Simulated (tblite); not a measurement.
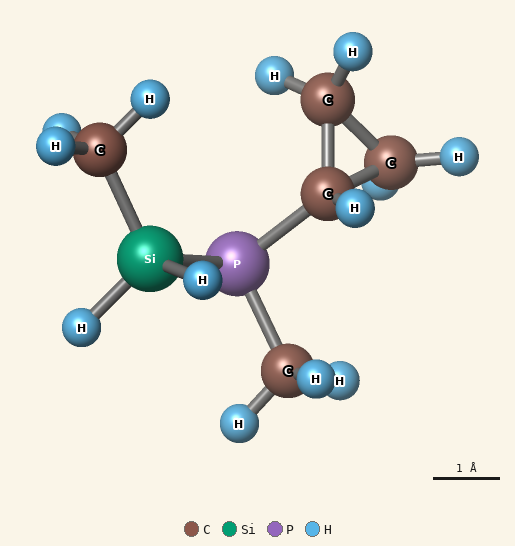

Figure 1. The starting structure (ball-and-stick view, seen at a tilt). Bond lengths as drawn: C–C 1.50 Å, C–H 1.08 to 1.11 Å, C–P 1.83 to 1.84 Å, C–Si 1.84 Å, H–Si 1.48 to 1.49 Å and P–Si 2.22 Å.

Geometry relaxation of C5H13PSi (part 1 of 2)

C5H13PSi, SMILES C[SiH2]P(C)C1CC1, computed with GFN2-xTB geometry optimisation, gas phase (tblite 0.8.0).

**The input**
```
{"job": {"kind": "relax", "xc": "GFN2-xTB", "basis": "xTB"}, "charge": 0, "multiplicity": 1}
C      2.631300     1.008600     0.136300
Si     1.881500    -0.655900    -0.104400
P     -0.159300    -0.700500     0.770400
C     -0.726500    -2.343100     0.191200
C     -1.076500     0.360000    -0.419400
C     -1.276800     1.805800    -0.064400
C     -2.431100     0.856200    -0.005600
H      2.688200     1.285200     1.200800
H      3.643000     1.049800    -0.268400
H      2.030700     1.782400    -0.364800
H      1.776100    -1.002000    -1.537600
H      2.689100    -1.704800     0.590300
H     -0.614100    -2.483400    -0.870200
H     -0.164800    -3.145400     0.704500
H     -1.788500    -2.478800     0.440200
H     -0.954500     0.123700    -1.466900
H     -0.880800     2.186100     0.880800
H     -1.259700     2.531900    -0.862700
H     -3.200000     0.943600    -0.756800
H     -2.812500     0.591400     0.983000
```

The first line tells a small driver script what to run in tblite; the rest is the geometry in Å.

Machine: 1 CPU thread, shared host.

Command:
```bash
OMP_NUM_THREADS=1 python <driver script> task.json out
```

**Log**
```
step      E/eV     max force
  0    -586.21729    1.528
  1    -586.28221    0.466
  2    -586.29147    0.305
  3    -586.29808    0.201
  4    -586.30196    0.222
  5    -586.30521    0.133
  6    -586.30720    0.100
  7    -586.30881    0.114
  8    -586.31028    0.109
  9    -586.31176    0.092
 10    -586.31278    0.077
 11    -586.31328    0.045
 12    -586.31355    0.039
 13    -586.31378    0.035
 14    -586.31403    0.039
 15    -586.31428    0.041
 16    -586.31448    0.036
 17    -586.31465    0.028
 18    -586.31478    0.027
 19    -586.31488    0.026
 20    -586.31496    0.024
 21    -586.31504    0.023
 22    -586.31511    0.018
 23    -586.31518    0.017
 24    -586.31523    0.017
 25    -586.31528    0.017
 26    -586.31533    0.017
 27    -586.31539    0.018
 28    -586.31544    0.017
 29    -586.31548    0.019
 30    -586.31552    0.018
 31    -586.31559    0.020
 32    -586.31568    0.025
 33    -586.31577    0.021
 34    -586.31584    0.019
 35    -586.31589    0.017
 36    -586.31595    0.028
 37    -586.31604    0.035
 38    -586.31615    0.029
 39    -586.31624    0.019
 40    -586.31629    0.016
 41    -586.31633    0.018
 42    -586.31638    0.021
 43    -586.31643    0.016
 44    -586.31649    0.017
 45    -586.31655    0.018
 46    -586.31662    0.021
 47    -586.31669    0.019
 48    -586.31677    0.019
 49    -586.31682    0.018
 50    -586.31687    0.016
 51    -586.31691    0.016
 52    -586.31695    0.017
 53    -586.31699    0.018
 54    -586.31705    0.021
 55    -586.31712    0.021
 56    -586.31719    0.021
 57    -586.31728    0.024
 58    -586.31735    0.021
 59    -586.31741    0.018
 60    -586.31746    0.018
 61    -586.31752    0.019
 62    -586.31759    0.019
 63    -586.31764    0.017
 64    -586.31768    0.013
 65    -586.31770    0.011
 66    -586.31772    0.013
 67    -586.31775    0.013
 68    -586.31777    0.011
 69    -586.31779    0.011
 70    -586.31781    0.011
 71    -586.31783    0.010
 72    -586.31785    0.011
 73    -586.31787    0.010
```

**Trajectory as extended XYZ (Å, eV, eV/Å), 24 of the 74 frames kept, from step=0 to step=73**
```
20
Properties=species:S:1:pos:R:3:forces:R:3 step=0 energy=-586.21729
C     2.6313    1.0086    0.1363    0.3850   1.4450   0.2960
Si    1.8815   -0.6559   -0.1044   -0.1970  -1.4970  -0.2350
P    -0.1593   -0.7005    0.7704   -0.2830   0.2470   0.5540
C    -0.7265   -2.3431    0.1912   -0.2200  -0.7940   0.4110
C    -1.0765    0.3600   -0.4194    0.0070   0.0440   0.2410
C    -1.2768    1.8058   -0.0644   -0.0110   0.0620   0.2680
C    -2.4311    0.8562   -0.0056   -0.0980   0.1110   0.3980
H     2.6882    1.2852    1.2008   -0.0220  -0.1190  -0.4280
H     3.6430    1.0498   -0.2684   -0.1590   0.0580   0.0630
H     2.0307    1.7824   -0.3648    0.2850  -0.2090   0.1830
H     1.7761   -1.0020   -1.5376    0.1910   0.0160   0.0100
H     2.6891   -1.7048    0.5903   -0.2280   0.2710  -0.2280
H    -0.6141   -2.4834   -0.8702    0.1090   0.0610  -0.4460
H    -0.1648   -3.1454    0.7045   -0.1730   0.4590  -0.1470
H    -1.7885   -2.4788    0.4402    0.2420   0.1280   0.0080
H    -0.9545    0.1237   -1.4669    0.0870  -0.0640  -0.1690
H    -0.8808    2.1861    0.8808   -0.0830  -0.2320  -0.3600
H    -1.2597    2.5319   -0.8627    0.0440   0.0400  -0.0280
H    -3.2000    0.9436   -0.7568   -0.0470  -0.0450  -0.0450
H    -2.8125    0.5914    0.9830    0.1690   0.0180  -0.3470
20
Properties=species:S:1:pos:R:3:forces:R:3 step=3 energy=-586.29808
C     2.6371    1.0309    0.1396   -0.0590  -0.1580  -0.0480
Si    1.8766   -0.6916   -0.1099   -0.1320   0.1510   0.0010
P    -0.1741   -0.6974    0.7963   -0.0800  -0.0830   0.0590
C    -0.7340   -2.3613    0.1933   -0.0030   0.1010  -0.0210
C    -1.0771    0.3610   -0.4123   -0.0230  -0.0060   0.0530
C    -1.2811    1.8076   -0.0620    0.0050  -0.0050  -0.0360
C    -2.4338    0.8645    0.0001   -0.0090   0.0000  -0.0300
H     2.6885    1.2851    1.1934    0.0040   0.0170  -0.0070
H     3.6417    1.0565   -0.2671    0.0140   0.0810   0.0060
H     2.0388    1.7846   -0.3614    0.0440   0.0770   0.0030
H     1.7874   -1.0036   -1.5429    0.1300  -0.0430  -0.0850
H     2.6821   -1.6986    0.5819    0.0250  -0.0870  -0.0150
H    -0.6095   -2.4785   -0.8816    0.0290   0.0680  -0.0180
H    -0.1663   -3.1339    0.7049    0.0270   0.0130   0.0420
H    -1.7857   -2.4757    0.4431   -0.0740  -0.0350   0.0190
H    -0.9501    0.1215   -1.4669    0.0550  -0.0300   0.1090
H    -0.8808    2.1769    0.8705    0.0460  -0.0450   0.0060
H    -1.2572    2.5321   -0.8619    0.0290   0.0310  -0.0320
H    -3.2002    0.9410   -0.7561   -0.0370  -0.0190  -0.0200
H    -2.8074    0.5895    0.9752    0.0100  -0.0270   0.0150
20
Properties=species:S:1:pos:R:3:forces:R:3 step=6 energy=-586.30720
C     2.6336    1.0249    0.1356    0.0090   0.0840   0.0020
Si    1.8621   -0.6909   -0.1117   -0.0090   0.0250  -0.0090
P    -0.1876   -0.7032    0.8119    0.0510   0.0380  -0.0770
C    -0.7387   -2.3591    0.1913   -0.0210   0.0120   0.0480
C    -1.0796    0.3600   -0.4039   -0.0040  -0.0210   0.0170
C    -1.2820    1.8083   -0.0651    0.0310  -0.0040   0.0200
C    -2.4365    0.8674   -0.0017   -0.0160  -0.0410   0.0030
H     2.6886    1.2861    1.1894   -0.0220  -0.0400  -0.0240
H     3.6417    1.0670   -0.2658   -0.0320  -0.0320  -0.0010
H     2.0468    1.7938   -0.3597    0.0050   0.0010   0.0010
H     1.8071   -1.0089   -1.5529    0.0680  -0.0080   0.0430
H     2.6797   -1.7040    0.5749   -0.0610   0.0060  -0.0580
H    -0.6051   -2.4681   -0.8852   -0.0120   0.0510   0.0640
H    -0.1647   -3.1270    0.7087   -0.0290   0.0280  -0.0340
H    -1.7915   -2.4791    0.4451    0.0010  -0.0530  -0.0490
H    -0.9417    0.1164   -1.4542    0.0400  -0.0580   0.0470
H    -0.8756    2.1688    0.8677    0.0160   0.0160   0.0230
H    -1.2526    2.5346   -0.8645    0.0280  -0.0170  -0.0100
H    -3.2040    0.9377   -0.7576   -0.0200  -0.0070  -0.0130
H    -2.8049    0.5861    0.9741   -0.0220   0.0190   0.0070
20
Properties=species:S:1:pos:R:3:forces:R:3 step=10 energy=-586.31278
C     2.6305    1.0312    0.1322   -0.0130  -0.0120  -0.0030
Si    1.8555   -0.6832   -0.1163    0.0360   0.0170  -0.0210
P    -0.1868   -0.7001    0.8136    0.0030  -0.0010   0.0770
C    -0.7451   -2.3532    0.1972    0.0120   0.0060  -0.0090
C    -1.0819    0.3565   -0.3965    0.0210  -0.0090  -0.0170
C    -1.2799    1.8058   -0.0636   -0.0140  -0.0060   0.0030
C    -2.4392    0.8654   -0.0024    0.0090   0.0270   0.0120
H     2.6840    1.2802    1.1869   -0.0120   0.0100   0.0330
H     3.6381    1.0667   -0.2669    0.0120  -0.0230  -0.0140
H     2.0500    1.8041   -0.3605   -0.0260   0.0310  -0.0120
H     1.8341   -1.0137   -1.5520    0.0160   0.0060  -0.0300
H     2.6647   -1.7063    0.5588   -0.0190  -0.0130   0.0070
H    -0.6049   -2.4508   -0.8773   -0.0070   0.0160  -0.0290
H    -0.1674   -3.1201    0.7067    0.0120  -0.0330   0.0140
H    -1.7978   -2.4913    0.4377   -0.0150   0.0170   0.0090
H    -0.9287    0.1004   -1.4399   -0.0150  -0.0170  -0.0390
H    -0.8702    2.1667    0.8694   -0.0280   0.0030  -0.0130
H    -1.2433    2.5301   -0.8659    0.0130  -0.0400   0.0190
H    -3.2080    0.9339   -0.7595    0.0400   0.0000   0.0190
H    -2.8089    0.5885    0.9747   -0.0230   0.0210  -0.0070
20
Properties=species:S:1:pos:R:3:forces:R:3 step=13 energy=-586.31378
C     2.6292    1.0332    0.1317   -0.0030   0.0110   0.0030
Si    1.8568   -0.6811   -0.1189   -0.0230  -0.0050   0.0000
P    -0.1858   -0.6995    0.8192    0.0060  -0.0150  -0.0230
C    -0.7452   -2.3524    0.1981    0.0090  -0.0050   0.0050
C    -1.0806    0.3549   -0.3959    0.0020  -0.0140   0.0180
C    -1.2799    1.8043   -0.0629    0.0260  -0.0100  -0.0050
C    -2.4383    0.8663   -0.0013    0.0080  -0.0250   0.0000
H     2.6819    1.2798    1.1884   -0.0060   0.0090  -0.0160
H     3.6378    1.0642   -0.2681   -0.0160   0.0020   0.0060
H     2.0486    1.8080   -0.3612    0.0090  -0.0040   0.0120
H     1.8404   -1.0136   -1.5546    0.0060   0.0130  -0.0210
H     2.6601   -1.7079    0.5566   -0.0020  -0.0130   0.0120
H    -0.6056   -2.4460   -0.8777   -0.0010   0.0140   0.0080
H    -0.1676   -3.1216    0.7069   -0.0100  -0.0080  -0.0130
H    -1.7992   -2.4914    0.4370    0.0210   0.0260   0.0090
H    -0.9281    0.0959   -1.4405   -0.0200   0.0010   0.0200
H    -0.8720    2.1669    0.8692   -0.0080   0.0040   0.0130
H    -1.2404    2.5260   -0.8653    0.0060   0.0030  -0.0210
H    -3.2053    0.9334   -0.7588    0.0090   0.0060  -0.0150
H    -2.8120    0.5911    0.9744   -0.0100   0.0120   0.0080
20
Properties=species:S:1:pos:R:3:forces:R:3 step=16 energy=-586.31448
C     2.6271    1.0351    0.1316   -0.0090  -0.0170  -0.0010
Si    1.8552   -0.6800   -0.1215    0.0150  -0.0320  -0.0080
P    -0.1837   -0.7016    0.8215    0.0190   0.0010  -0.0140
C    -0.7437   -2.3522    0.1991   -0.0030  -0.0040  -0.0020
C    -1.0792    0.3512   -0.3927   -0.0120   0.0010   0.0140
C    -1.2764    1.8015   -0.0632   -0.0070   0.0030   0.0030
C    -2.4364    0.8641   -0.0004   -0.0110   0.0140  -0.0030
H     2.6791    1.2814    1.1880    0.0010   0.0050  -0.0030
H     3.6352    1.0626   -0.2683   -0.0040   0.0150   0.0070
H     2.0483    1.8114   -0.3603    0.0020  -0.0030  -0.0010
H     1.8466   -1.0112   -1.5602   -0.0030   0.0210   0.0220
H     2.6553   -1.7112    0.5567   -0.0170   0.0210  -0.0110
H    -0.6064   -2.4396   -0.8774    0.0030  -0.0050   0.0040
H    -0.1688   -3.1249    0.7052   -0.0030  -0.0080  -0.0170
H    -1.7977   -2.4869    0.4384    0.0030   0.0110   0.0110
H    -0.9312    0.0920   -1.4380   -0.0040  -0.0060   0.0250
H    -0.8749    2.1677    0.8707    0.0100  -0.0050  -0.0050
H    -1.2368    2.5220   -0.8676    0.0090  -0.0120  -0.0010
H    -3.2007    0.9338   -0.7604    0.0030  -0.0070  -0.0150
H    -2.8161    0.5956    0.9751    0.0110   0.0060  -0.0040
20
Properties=species:S:1:pos:R:3:forces:R:3 step=19 energy=-586.31488
C     2.6249    1.0344    0.1315    0.0050   0.0030   0.0010
Si    1.8555   -0.6816   -0.1237    0.0050   0.0250   0.0020
P    -0.1803   -0.7029    0.8215    0.0010   0.0010   0.0190
C    -0.7431   -2.3522    0.1995    0.0000   0.0040  -0.0030
C    -1.0798    0.3492   -0.3892   -0.0020   0.0040   0.0020
C    -1.2753    1.8004   -0.0631   -0.0100   0.0050   0.0020
C    -2.4365    0.8646   -0.0002   -0.0060   0.0140   0.0010
H     2.6775    1.2826    1.1873   -0.0050  -0.0080   0.0060
H     3.6332    1.0635   -0.2675    0.0050   0.0080   0.0020
H     2.0482    1.8126   -0.3599   -0.0110  -0.0120  -0.0080
H     1.8498   -1.0073   -1.5615   -0.0050   0.0070  -0.0100
H     2.6513   -1.7115    0.5559    0.0120  -0.0100   0.0050
H    -0.6067   -2.4368   -0.8770   -0.0050  -0.0120  -0.0100
H    -0.1699   -3.1279    0.7021    0.0030  -0.0090  -0.0070
H    -1.7967   -2.4831    0.4407   -0.0090   0.0010   0.0070
H    -0.9334    0.0889   -1.4336    0.0040  -0.0100   0.0000
H    -0.8752    2.1674    0.8709    0.0120  -0.0020  -0.0060
H    -1.2334    2.5185   -0.8693    0.0110  -0.0060   0.0000
H    -3.1980    0.9330   -0.7633   -0.0030  -0.0090  -0.0050
H    -2.8174    0.5988    0.9753   -0.0020   0.0050   0.0010
20
Properties=species:S:1:pos:R:3:forces:R:3 step=22 energy=-586.31511
C     2.6244    1.0347    0.1317    0.0090   0.0150   0.0030
Si    1.8567   -0.6805   -0.1246   -0.0050  -0.0070   0.0070
P    -0.1784   -0.7035    0.8235   -0.0130  -0.0040  -0.0060
C    -0.7428   -2.3521    0.1992   -0.0020  -0.0050   0.0010
C    -1.0805    0.3486   -0.3865    0.0030  -0.0050   0.0020
C    -1.2756    1.8003   -0.0628    0.0160  -0.0030  -0.0060
C    -2.4375    0.8665    0.0000    0.0060  -0.0160   0.0000
H     2.6758    1.2824    1.1876   -0.0060  -0.0020   0.0040
H     3.6330    1.0655   -0.2666    0.0080   0.0080   0.0010
H     2.0465    1.8112   -0.3608   -0.0080  -0.0060  -0.0030
H     1.8506   -1.0035   -1.5632   -0.0050   0.0050  -0.0040
H     2.6505   -1.7124    0.5558    0.0080   0.0000  -0.0050
H    -0.6078   -2.4370   -0.8779   -0.0130   0.0000   0.0050
H    -0.1703   -3.1308    0.6990   -0.0040   0.0060  -0.0040
H    -1.7968   -2.4803    0.4430    0.0090  -0.0040  -0.0040
H    -0.9343    0.0857   -1.4307    0.0030  -0.0040   0.0060
H    -0.8736    2.1671    0.8703    0.0040   0.0050   0.0020
H    -1.2299    2.5159   -0.8705    0.0060   0.0100  -0.0080
H    -3.1967    0.9313   -0.7657   -0.0050  -0.0010   0.0070
H    -2.8185    0.6016    0.9755   -0.0130   0.0080   0.0030
20
Properties=species:S:1:pos:R:3:forces:R:3 step=25 energy=-586.31528
C     2.6249    1.0362    0.1320   -0.0070  -0.0150  -0.0010
Si    1.8571   -0.6799   -0.1245    0.0030  -0.0080  -0.0020
P    -0.1783   -0.7045    0.8248    0.0070  -0.0060   0.0000
C    -0.7429   -2.3523    0.1991   -0.0040  -0.0020  -0.0020
C    -1.0806    0.3473   -0.3843    0.0040  -0.0040  -0.0020
C    -1.2740    1.7998   -0.0635    0.0030  -0.0050  -0.0040
C    -2.4374    0.8664    0.0002    0.0070   0.0060   0.0020
H     2.6737    1.2821    1.1885   -0.0010   0.0090  -0.0030
H     3.6338    1.0683   -0.2657   -0.0020   0.0100   0.0060
H     2.0441    1.8097   -0.3619    0.0030   0.0030   0.0050
H     1.8508   -0.9999   -1.5648   -0.0060   0.0050   0.0130
H     2.6510   -1.7132    0.5547    0.0030   0.0070  -0.0110
H    -0.6105   -2.4369   -0.8781   -0.0080   0.0050  -0.0040
H    -0.1710   -3.1324    0.6964    0.0030   0.0010   0.0060
H    -1.7963   -2.4792    0.4443   -0.0070  -0.0100   0.0000
H    -0.9343    0.0824   -1.4277    0.0020  -0.0030  -0.0040
H    -0.8717    2.1673    0.8697   -0.0040   0.0000  -0.0080
H    -1.2262    2.5148   -0.8722    0.0010  -0.0040   0.0030
H    -3.1963    0.9298   -0.7664    0.0050   0.0030   0.0100
H    -2.8211    0.6050    0.9760   -0.0010   0.0070  -0.0040
20
Properties=species:S:1:pos:R:3:forces:R:3 step=29 energy=-586.31548
C     2.6242    1.0359    0.1326   -0.0030   0.0120   0.0050
Si    1.8578   -0.6805   -0.1244    0.0000   0.0080   0.0030
P    -0.1769   -0.7072    0.8261   -0.0040  -0.0010   0.0010
C    -0.7442   -2.3534    0.1987   -0.0050  -0.0030   0.0020
C    -1.0798    0.3449   -0.3824    0.0000   0.0020  -0.0010
C    -1.2711    1.7984   -0.0652    0.0010   0.0020   0.0020
C    -2.4359    0.8672    0.0009   -0.0020   0.0000  -0.0020
H     2.6707    1.2838    1.1888   -0.0030   0.0030   0.0030
H     3.6339    1.0738   -0.2629   -0.0080  -0.0070   0.0030
H     2.0420    1.8081   -0.3619   -0.0010   0.0050   0.0010
H     1.8490   -0.9947   -1.5647   -0.0050  -0.0040  -0.0080
H     2.6536   -1.7132    0.5512    0.0120  -0.0070  -0.0030
H    -0.6159   -2.4359   -0.8793    0.0010   0.0020   0.0020
H    -0.1712   -3.1339    0.6944    0.0000  -0.0010  -0.0050
H    -1.7972   -2.4804    0.4461   -0.0030  -0.0080   0.0050
H    -0.9340    0.0777   -1.4254   -0.0030  -0.0020  -0.0020
H    -0.8700    2.1678    0.8673    0.0050   0.0000   0.0040
H    -1.2216    2.5128   -0.8741   -0.0010  -0.0060  -0.0080
H    -3.1948    0.9289   -0.7654    0.0020   0.0070  -0.0100
H    -2.8239    0.6108    0.9761    0.0170   0.0010   0.0080
20
Properties=species:S:1:pos:R:3:forces:R:3 step=32 energy=-586.31568
C     2.6221    1.0374    0.1345   -0.0020   0.0120   0.0050
Si    1.8589   -0.6796   -0.1240   -0.0030  -0.0250  -0.0010
P    -0.1760   -0.7101    0.8278   -0.0210   0.0030  -0.0090
C    -0.7466   -2.3552    0.1988    0.0020   0.0000   0.0040
C    -1.0788    0.3428   -0.3809   -0.0050  -0.0010   0.0020
C    -1.2683    1.7972   -0.0666    0.0110   0.0000  -0.0050
C    -2.4345    0.8685    0.0011    0.0050  -0.0100  -0.0030
H     2.6669    1.2868    1.1899   -0.0060   0.0020   0.0200
H     3.6318    1.0775   -0.2593    0.0090  -0.0110  -0.0050
H     2.0400    1.8081   -0.3612   -0.0130   0.0150  -0.0060
H     1.8458   -0.9906   -1.5657   -0.0020  -0.0020   0.0030
H     2.6588   -1.7144    0.5464   -0.0030   0.0120  -0.0120
H    -0.6211   -2.4342   -0.8802    0.0000  -0.0030   0.0140
H    -0.1712   -3.1359    0.6916   -0.0050  -0.0020  -0.0120
H    -1.7992   -2.4839    0.4490    0.0150   0.0010   0.0020
H    -0.9343    0.0727   -1.4239   -0.0030   0.0060   0.0130
H    -0.8675    2.1682    0.8654    0.0080   0.0000   0.0010
H    -1.2175    2.5087   -0.8776    0.0020   0.0040  -0.0100
H    -3.1923    0.9300   -0.7664    0.0010   0.0040   0.0020
H    -2.8221    0.6166    0.9777    0.0100  -0.0060  -0.0010
20
Properties=species:S:1:pos:R:3:forces:R:3 step=35 energy=-586.31589
C     2.6190    1.0402    0.1372   -0.0080  -0.0070   0.0000
Si    1.8594   -0.6801   -0.1236   -0.0130   0.0110  -0.0010
P    -0.1770   -0.7132    0.8292    0.0040   0.0020   0.0070
C    -0.7492   -2.3571    0.1993    0.0080   0.0010   0.0010
C    -1.0782    0.3402   -0.3791    0.0020   0.0000  -0.0020
C    -1.2639    1.7959   -0.0688    0.0030   0.0000  -0.0050
C    -2.4323    0.8696    0.0012    0.0050   0.0090   0.0030
H     2.6617    1.2905    1.1931   -0.0070  -0.0040  -0.0020
H     3.6299    1.0806   -0.2553   -0.0080  -0.0060   0.0040
H     2.0362    1.8098   -0.3609   -0.0010   0.0000   0.0050
H     1.8419   -0.9861   -1.5666    0.0000  -0.0010   0.0070
H     2.6650   -1.7147    0.5394   -0.0060   0.0100  -0.0060
H    -0.6273   -2.4326   -0.8799    0.0000  -0.0060  -0.0020
H    -0.1715   -3.1388    0.6870    0.0040  -0.0100  -0.0030
H    -1.8004   -2.4882    0.4527    0.0040   0.0050   0.0050
H    -0.9350    0.0676   -1.4211    0.0000   0.0040  -0.0050
H    -0.8633    2.1686    0.8630    0.0080   0.0000  -0.0120
H    -1.2122    2.5044   -0.8828    0.0070   0.0030   0.0020
H    -3.1893    0.9316   -0.7672   -0.0010  -0.0020   0.0130
H    -2.8187    0.6226    0.9795   -0.0020  -0.0100  -0.0070
```

Time and hardware: the GFN2-xTB geometry optimisation behind this (20 atoms in its input) needed 0.58 s of wall time on one thread of Arm Neoverse V1, with a peak memory of 0.18 GiB. The machine was shared, so the time is rough.
